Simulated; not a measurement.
# Ta2SbN: response properties

This session takes Ta2SbN and sets out to estimate band transport and compute the clamped-ion elastic constants.

Program: an electronic-structure code. Level of theory: DFT PBE, scalar-relativistic, plane waves, PAW. These are calculated values, not measurements.

## 1. The system as given

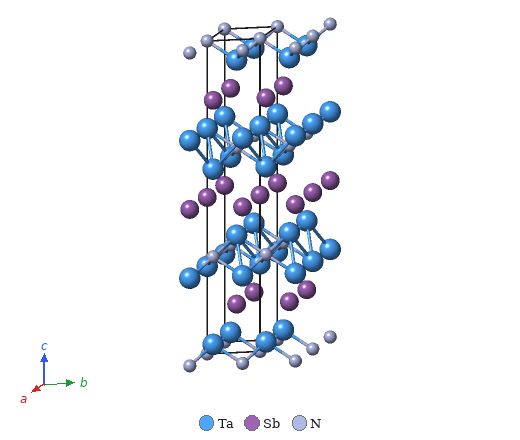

The starting structure, seen slightly off an axis (tantalum blue, antimony purple, nitrogen light blue). 2×2×1 cells are drawn. Atoms on the faces are drawn again on the opposite ones. The cell drawn here is the conventional one, which holds 3 of the cells typed in the input.

Structure file:

```
CELL_PARAMETERS angstrom
1.66184 0.95947 6.62991
-1.66184 0.95947 6.62991
0.00000 -1.91893 6.62991
ATOMIC_POSITIONS crystal
Ta 0.28005 0.28005 0.28005
Ta 0.71995 0.71995 0.71995
Sb 0.50000 0.50000 0.50000
N 0.00000 0.00000 0.00000
```

The cell was made up by rule, so the compound may not exist in this form.

It is the result of an earlier relaxation at this level (volume 15.86 Å³/atom; gap on the mesh: none (metal)).

The cell was built by a swap of N by Sb on half of its sites in TaN; it need not be the stable form of this composition.

## 2. States by energy, for transport

Contents of input.yaml:

```yaml
crystal:
  lattice:
    - [1.6618438501, 0.9594659941, 6.6299085159]
    - [-1.6618438501, 0.9594659941, 6.6299085159]
    - [0.0, -1.9189319885, 6.6299085159]
  atoms:
    - { symbol: Ta, position: [0.2800457422, 0.2800457422, 0.2800457422] }
    - { symbol: Ta, position: [0.7199542578, 0.7199542578, 0.7199542578] }
    - { symbol: Sb, position: [0.5, 0.5, 0.5] }
    - { symbol: "N", position: [0.0, 0.0, 0.0] }
basis:
  ecutwfc: 420
kpoints:
  mp_grid: { grid: [15, 15, 15] }
hamiltonian:
  xc: pbe
scf:
  occupations: { method: fermi_dirac, width: 0.15 }
output:
  eigenvalues: true
  states_by_energy: {}
checkpoint:
  read: start.run
  write: ck
  compress: false
  write_wavefunctions: false
  write_every: 100000
```

The program printed:

```text
Warning: checkpoint.read: basis.xc_grid differs: saved 2, current 1 (points along each axis for each point of the dense box; where the key is left out runs that use forces, runs that use the stress, dielectric runs by a finite field, finite-displacement phonons, runs of phonons.displacement_patterns under a GGA or a meta-GGA, phonons by method: dfpt, dielectric runs by the response, runs on support functions, runs on PAW files under a meta-GGA or a hybrid on one, runs at kind: all_electron or under a hybrid on a GGA, runs under a text's formulas of a gradient, and runs on PAW files that evaluate rPW86 or Becke's exchange or LYP's correlation can take a finer level, which can go by the root key accuracy; a number is taken as typed: the saved number, typed, holds this deck to the state's level, where the deck is accepted there); the SCF iterates at this deck's level from the saved density; a trajectory continued from that state goes on on another energy surface; basis.xc_grid: 2, typed and accepted, keeps it on the saved one
Warning: RAYON_NUM_THREADS=1 ignored (pool sized by the plan → 1); use --threads N
basis.fft_grid_basis auto: the FFT boxes are laid along the combinations [[1, 0, -1], [0, 1, -1], [0, 0, 1]] of the cell's own vectors, 3.324, 3.324 and 6.902 Å long. The dense box has 24×24×48 points. Along the cell's own vectors, as sized, it would have 48×48×48, 4.00 times as many. Of the 12 symmetry operations that the crystal satisfies within crystal.symmetry.tolerance (time reversal apart; of a slab, those that keep its plane) the dense box along the cell's own vectors carries 12, and the one as laid loses 8 of those. basis.fft_grid_basis: typed keeps the cell's own vectors: state it where this run's energies or levels are differenced outside the engine with another run's, or held beside a run that keeps those vectors.
band count auto-derived: 29 (N_el = 46.0; filled up to band 23; 28 by the electrons, moments and atoms)
Engine: dft, x86_64-unknown-linux-gnu
Pseudopotentials: kind: paw
Pseudopotential: Ta, paw, valence charge 13, recommended cutoff 420 eV (normal), Ta.paw
Pseudopotential: Sb, paw, valence charge 15, recommended cutoff 420 eV (normal), Sb.paw
Pseudopotential: N, paw, valence charge 5, recommended cutoff 420 eV (normal), N.paw
Functional definition: PBE
  parameter kappa = 0.804
  parameter beta = 0.06672455060314922
  exchange = pbe_x(kappa = kappa, mu = beta*pi^2/3)
  correlation = pbe_c(beta = beta)
Crystal: 4 atoms, lattice volume = 63.428 Å³
Basis set: ecut = 420 eV, 1253 PW (Γ), FFT grids on a1−a3, a2−a3, a3
Bands: 29, of which v1, the nominal top of the filled ones, is band 23 counted from 1 (22 counted from 0)
Symmetry: 12 space group operations
Space group: R-3m (ITA 166), of the structure as read, at distance tolerance 4.0e-5 Å
k-points: 344 of 3375
Non-local potential: Ta, projectors of the file, l = 0: 3, l = 1: 2, l = 2: 2, l = 3: 1
Non-local potential: Sb, projectors of the file, l = 0: 2, l = 1: 2, l = 2: 2, l = 3: 2
Non-local potential: N, projectors of the file, l = 0: 2, l = 1: 2, l = 2: 1
PAW form: soft (Blöchl's): semilocal exchange-correlation on the pseudo side does not see the compensation charge
PAW one-centre angular grid: Ta, 590 points (default); XC on 64 Gauss nodes
PAW one-centre angular grid: Sb, 590 points (default); XC on 64 Gauss nodes
PAW one-centre angular grid: N, 110 points (default); XC on 64 Gauss nodes
Initial density: read from a saved state, or passed on in memory by an earlier SCF of this step, an earlier step, the calling program or the single point that the run made first
Initial wavefunctions: pseudopotential atomic-orbital guess
Functional: x = pbe(κ = 0.804, μ = 0.2195149727645171), c = pbe(β = 0.06672455060314922)
iter 1 solved again at ethr=3.36e-8 eV; its pass at ethr=3.10e-3 eV (dr2=1.54e-5 eV) is discarded
SCF iter   1: F=—  HF=-26734.365155 eV  |F-HF|=—  |Δ(HF+E_count)|=         —  Δρ=5.12e-7  dr2=1.17e-10  ethr=3.36e-8  ⟨swp⟩=3.0  Hψ=68895  notcnv=0
eigensolver tolerance schedule: the retry pair's looser diagonalisation over-reported the residual by 131930.21 of it (diagonalisation noise at an unbounded share of the residual, at the tolerance the schedule requests for it); recorded, not acted on — ethr = c·dr2/N_el stays at c = 1.0e-1
preconditioner: auto → Kerker (q_TF=auto, 2.586 Å⁻¹)  [metal: Δε(μ)=0.007 eV  Ē_g=8.315 eV  σ=0.150 eV  W_gap=0.01  n_scr=22 (ndim 8)  ℏωp=20.9 eV  f_vac=0.000  D(μ)=1.96/eV (n_scr^D=16)]
iter 2 did not close the SCF: its close was put off for the readings that it lacked (scf_convergence_deferred on its scf_iter line)
SCF iter   2: F=-26734.365155 eV  HF=-26734.365155 eV  |F-HF|=1.46e-11  |Δ(HF+E_count)|=   7.61e-9  Δρ=2.45e-7  dr2=1.35e-11  ethr=1.00e-12  ⟨swp⟩=3.7  Hψ=26230  notcnv=0
iter 3 did not close the SCF: its close was put off for the readings that it lacked (scf_convergence_deferred on its scf_iter line)
SCF iter   3: F=-26734.365155 eV  HF=-26734.365155 eV  |F-HF|=0.00e0  |Δ(HF+E_count)|=    0.00e0  Δρ=1.48e-7  dr2=4.92e-12  ethr=1.00e-12  ⟨swp⟩=1.0  Hψ=9976  notcnv=0
iter 4 did not close the SCF: its close was put off for the readings that it lacked (scf_convergence_deferred on its scf_iter line)
SCF iter   4: F=-26734.365155 eV  HF=-26734.365155 eV  |F-HF|=0.00e0  |Δ(HF+E_count)|=  1.46e-11  Δρ=1.66e-8  dr2=1.92e-13  ethr=1.00e-12  ⟨swp⟩=1.0  Hψ=9976  notcnv=0
iter 5 did not close the SCF: its close was put off for the readings that it lacked (scf_convergence_deferred on its scf_iter line)
SCF iter   5: F=-26734.365155 eV  HF=-26734.365155 eV  |F-HF|=7.28e-12  |Δ(HF+E_count)|=  7.28e-12  Δρ=4.38e-9  dr2=1.04e-14  ethr=1.00e-12  ⟨swp⟩=1.0  Hψ=9976  notcnv=0
SCF iter   6: F=-26734.365155 eV  HF=-26734.365155 eV  |F-HF|=1.09e-11  |Δ(HF+E_count)|=  1.46e-11  Δρ=1.09e-9  dr2=8.85e-16  ethr=1.00e-12  ⟨swp⟩=1.0  Hψ=21328  notcnv=0
SCF 1 converged in 6 iterations: F = -26734.365155 eV  dr2 = 8.85e-16
NSCF: frozen V_eff on 8 k-points
```

Run time: 11 min. Hardware: 1 thread of an x86-64 CPU, shared host.

Time ran out before the run ended; nothing from it is used below.

## 3. The clamped-ion tensor

input.yaml: that of step 2 with these lines changed.

```diff
@@ -19,9 +19,7 @@
 output:
+  forces: true
+  stress: true
   eigenvalues: true
-  states_by_energy: {}
-checkpoint:
-  read: start.run
-  write: ck
-  compress: false
-  write_wavefunctions: false
-  write_every: 100000
+elastic:
+  mode: clamped_ion
+  amplitude: 0.005
```

The program printed (excerpt; [...] marks lines left out):

```text
Warning: RAYON_NUM_THREADS=1 ignored (pool sized by the plan → 1); use --threads N
band count auto-derived: 30 (N_el = 46.0; filled up to band 23; 28 by the electrons, moments and atoms)
[...]
[... 5 set-up lines as earlier in the session ...]
[...]
Crystal: 4 atoms, lattice volume = 63.428 Å³
Basis set: ecut = 420 eV, 1253 PW (Γ), exchange–correlation on 96×96×96 points (8 copies of the dense FFT grid, shifted against one another)
Bands: 30, of which v1, the nominal top of the filled ones, is band 23 counted from 1 (22 counted from 0)
[... 1 set-up line as earlier in the session ...]
[...]
    cells at ±δ against ±2δ: C23 178.79 and 178.89 GPa, apart by 0.03 % of the column's largest entry
         δ    σ_33 (GPa)             F (eV)   n_scf  n_hpsi   n_pw
    -1.000e-2      -3.0126      -26734.3592742      10  199572   1255
    -5.000e-3      -1.4811      -26734.3637143       5  177548   1259
     5.000e-3       1.4024      -26734.3637884       5  186760   1280
     1.000e-2       2.7539      -26734.3596677       8  168182   1287
  strain η (Voigt 23):  stress-route row diagonal C_44 = 49.41 GPa, energy-path curvature d²(F+E_count+ΔE)/dδ²/Ω₀ = 49.40 GPa
    cells at ±δ against ±2δ: C14 -13.27 and -13.19 GPa, apart by 0.18 % of the column's largest entry
         δ    σ_23 (GPa)             F (eV)   n_scf  n_hpsi   n_pw
    -1.000e-2      -0.4908      -26734.3642080       9  513141   1267
    -5.000e-3      -0.2461      -26734.3649362       5  476121   1269
     5.000e-3       0.2481      -26734.3649319       5  464622   1268
     1.000e-2       0.4988      -26734.3641969       8  430228   1267
```

Wall time 5.7 min (1 thread of an x86-64 CPU, shared host); peak memory 1.7 GiB.

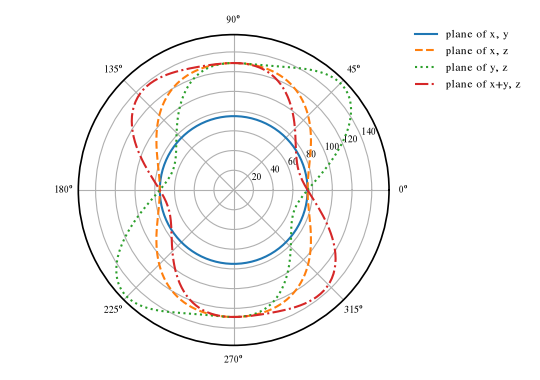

Young's modulus (GPa, as the radius) by direction in planes through the Cartesian axes; the angle runs from the first direction named to the second, and planes that repeat another are left out.

## 4. Outcome

| quantity | value |
| --- | --- |
| C11, C12, C44 (clamped-ion) | 228, 173, 49 GPa |
| C33, C13, C66 (clamped-ion) | 288, 179, 27 GPa |
| B, G, E (Hill) (clamped-ion) | 199, 36, 102 GPa |
| Poisson ratio (clamped-ion) | 0.41 |

What this shows: 1 run did not end normally (timeout), so the aim is met only in part. Clamped-ion constants carry the atoms along with the strain; in a stable structure internal relaxation can only soften them. The runs treat Sb, Ta without spin-orbit coupling. In a metal such response values depend on mesh and smearing, which were not converged here.
